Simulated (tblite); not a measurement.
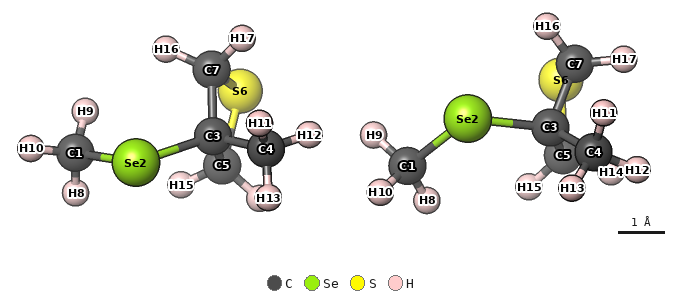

Two geometries of C$_{5}$H$_{10}$SSe, drawn at one scale. One is the start of a relaxation, the other its converged end. A ball-and-stick model, seen from a free direction.

Method: tblite 0.8.0, GFN2-xTB geometry optimisation, gas phase. 

Question: Which one is relaxed?

Answer: The left one is the relaxed one. After 127 geometry steps the energy has fallen by 18.7 kcal/mol. H9 moves most after the best rigid fit: 1.24 Å. By element the largest moves are H 1.24 Å, Se 1.07 Å, C 0.52 Å, S 0.50 Å. Among the contacts that change: Se2–C3 1.906 → 2.011 Å, C4–H12 1.127 → 1.089 Å, C3–C5 1.495 → 1.528 Å, C1–H9 1.117 → 1.087 Å. Among the angles between lasting bonds that change: C1–Se2–C3 115.0° → 100.6°, Se2–C3–C4 113.0° → 106.6°, C4–C3–C7 106.4° → 112.4°. Among other motions, torsion angles change about C1–Se2 by about 75°, Se2–C3 by about 60°, C3–C5 by about 40°.

The GFN2-xTB geometry optimisation behind this (17 atoms in its input) needed 0.97 s of wall time on one thread of Arm Neoverse V1, with a peak memory of 0.18 GiB. The host was shared with other jobs, which can slow a run.
